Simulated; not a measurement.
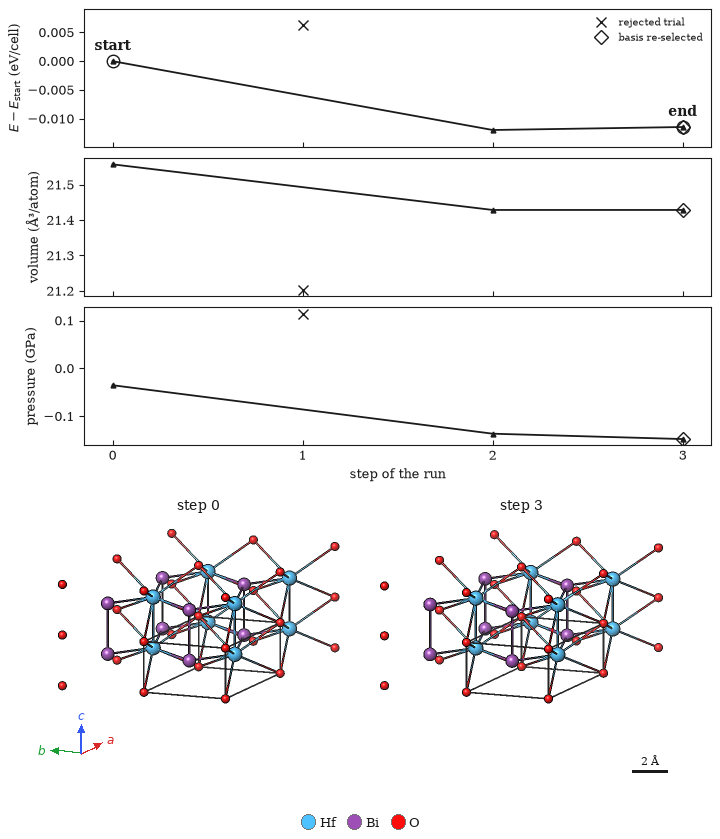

First and last geometry of a relaxation of solid HfBiO (a generated structure, set up in P-6m2) (coarse preliminary run), with the history of the run. The picture is a ball-and-stick view of the cell of the calculation, repeated 2 × 2 × 2 with one cell outlined, seen from a free direction.

Theory: DFT PBE, scalar-relativistic, plane waves, PAW.

The input:
```yaml
crystal:
  lattice:
    - [4.8182089769, 0.0, 0.0]
    - [-2.4091044885, 4.1726913748, 0.0]
    - [0.0, 0.0, 3.2167528865]
  atoms:
    - { symbol: Hf, position: [0.6666666667, 0.3333333333, 0.5] }
    - { symbol: Bi, position: [0.3333333333, 0.6666666667, 0.5] }
    - { symbol: O, position: [0.0, 0.0, 0.0] }
basis:
  ecutwfc: 420
kpoints:
  mp_grid: { grid: [6, 6, 6] }
hamiltonian:
  xc: pbe
scf:
  occupations: { method: gaussian, width: 0.1 }
  lower_state_search: "off"
output:
  forces: true
  stress: true
  eigenvalues: true
relax:
  adjacent_minimum: "off"
  f_tol: 0.04
  max_steps: 70
  cell: { stress_tol: 0.4 }
```

Launched with:
```bash
dft run input.yaml --threads 1 --pin off --max-ram 2560MiB --backend cpu --events-out ev --progress --plain --runs-dir out
```

### What do the curves and the structures tell?

It converged. After 1 accepted move (3 points after the start) the energy has fallen by 11.4 meV per cell of the calculation. All forces vanish by symmetry, so only the cell relaxes. The pressure goes from −0.04 to −0.15 GPa. The line search rejected the trial step at point 1 of the run, counted from 0. The SCF was repeated once at an unchanged geometry on a basis and grid sized afresh for the cell, which shifted the energy by 0.5 meV per cell of the calculation at most. No atom moves by more than 0.005 Å relative to the cell. Cell: a = b 4.818 → 4.844 Å (+0.5 %), c 3.217 → 3.164 Å (−1.7 %). Volume −0.6 %. Near-neighbour distances that change, for instance: Hf1–Hf1 3.217 → 3.164 Å, Bi2–Bi2 3.217 → 3.164 Å, Hf1–Bi2 2.782 → 2.797 Å. The space group stays P-6m2 (No. 187). The run took 53 s on 1 thread of Intel(R) Xeon(R) Processor @ 2.50GHz (Skylake/Cascade Lake), with other jobs on the host, peak memory 0.43 GiB.
